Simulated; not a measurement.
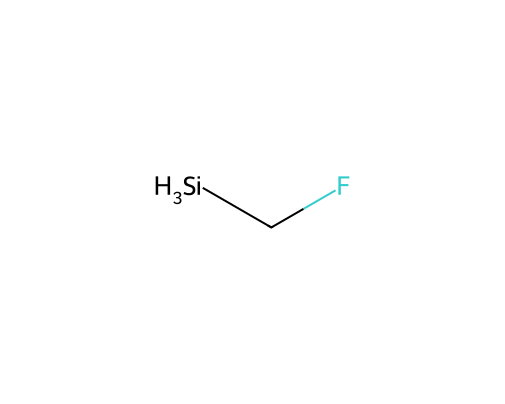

Give its SMILES.

FC[SiH3]

Give the formula, hydrogens included.

CH5FSi.

An optimisation with PBE0-D4/def2-TZVP gave a structure of which point group?

Cs.

The parts below concern this one geometry. Atoms keep their numbers from picture to picture. The computed structure is the end point of a PBE0-D4/def2-TZVP optimisation.

**Geometry**

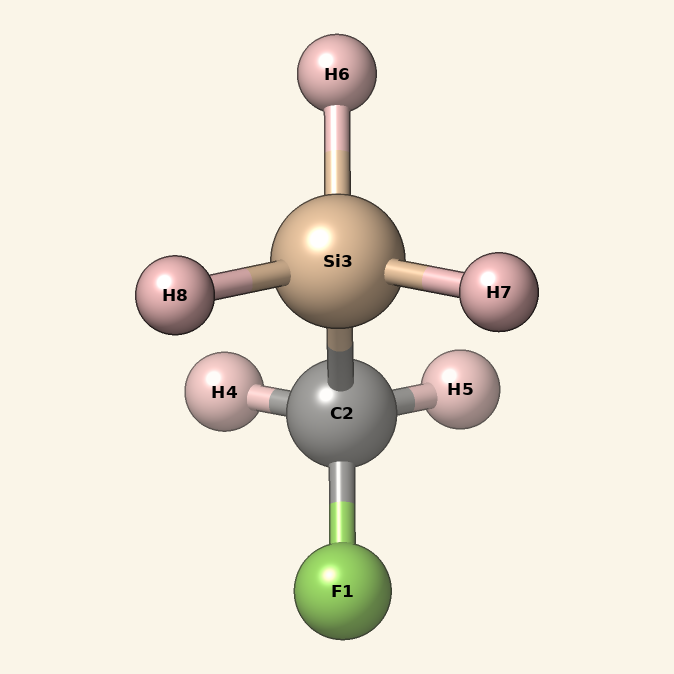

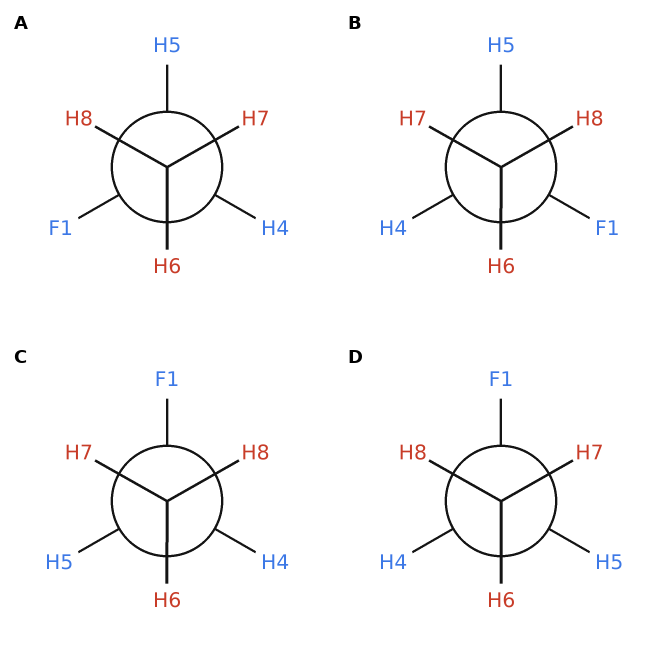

Depth is shown by fading: the farther an atom, the more it takes the colour of the background. Bonds that would overlap in a projection are set slightly apart.

Which Newman projection shows the view along Si3–C2, with Si3 in front?

C. The torsion angle H6–Si3–C2–F1 is 180°, antiperiplanar (anti).

**Vibrations**

Harmonic vibrations computed with RKS PBE0-D4/def2-TZVP at a stationary point of the same level.

How many vibrational modes are there, and where do they lie?

18 modes: 151, 234, 494, 575, 742, 858, 913, 935, 946, 1066, 1249, 1318, 1464, 2223, 2240, 2245, 3042, 3094 cm⁻¹.

**Levels of theory compared**

Program: an electronic-structure code.

At this fixed geometry, give HOMO energy (eV), vertical IP (eV), HOMO–LUMO gap (eV) at these levels: B3LYP-D4/def2-TZVPP; PBE-D4/def2-TZVPP; PBE0-D4/def2-TZVPP; r2SCAN-D4/def2-TZVPP; ωB97M-V/def2-TZVPP; ωB97X-V/def2-TZVPP.

```json
{"level": "B3LYP-D4/def2-TZVPP", "HOMO energy (eV)": "−8.51", "vertical IP (eV)": "11.20", "HOMO–LUMO gap (eV)": "8.76"}
{"level": "PBE-D4/def2-TZVPP", "HOMO energy (eV)": "−7.21", "vertical IP (eV)": "10.84", "HOMO–LUMO gap (eV)": "6.90"}
{"level": "PBE0-D4/def2-TZVPP", "HOMO energy (eV)": "−8.73", "vertical IP (eV)": "11.15", "HOMO–LUMO gap (eV)": "9.24"}
{"level": "r2SCAN-D4/def2-TZVPP", "HOMO energy (eV)": "−7.54", "vertical IP (eV)": "10.98", "HOMO–LUMO gap (eV)": "7.72"}
{"level": "ωB97M-V/def2-TZVPP", "HOMO energy (eV)": "−11.05", "vertical IP (eV)": "11.27", "HOMO–LUMO gap (eV)": "13.08"}
{"level": "ωB97X-V/def2-TZVPP", "HOMO energy (eV)": "−11.16", "vertical IP (eV)": "11.27", "HOMO–LUMO gap (eV)": "13.58"}
```

**Dipole moment**

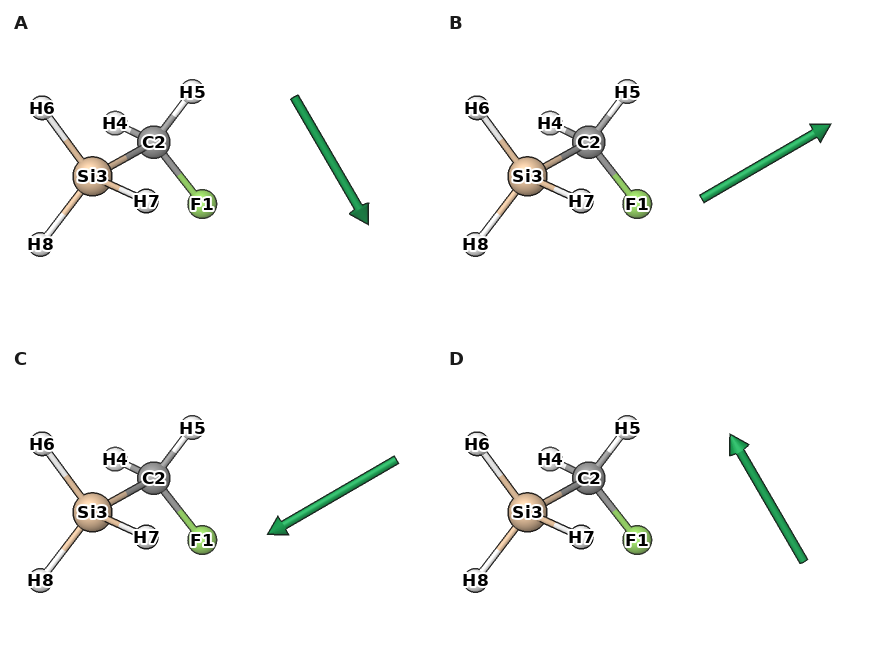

The same molecule four times, each with an arrow. Properties computed with RKS PBE-D4/def2-TZVPP.

Which arrow points along the dipole moment, from the negative to the positive end?

D. The dipole moment is 1.44 D; it points from the side of F1 to the side of H6 (the outermost atoms at the two ends).

Timing: 14 timed runs behind this (inputs of 8 atoms) needed 1.7 to 55 s of wall time each (median 8.5 s), on 2 threads of Arm Neoverse V2. Among them: PBE0-D4/def2-TZVPP single point, 1.7 s; r2SCAN-D4/def2-TZVPP single point, 3.5 s; PBE0-D4/def2-TZVPP, 7 s; PBE-D4/def2-TZVPP, 12 s; r2SCAN-D4/def2-TZVPP, 14 s; PBE0-D4/def2-TZVP vibrational analysis, 55 s. Launch command: `dft run in.yaml --threads 2 --pin off --events-out ev --progress --plain --max-ram 4352MiB`. Each time covers all that its run computed. The hosts were shared, so the times are rough. The program was a development build.
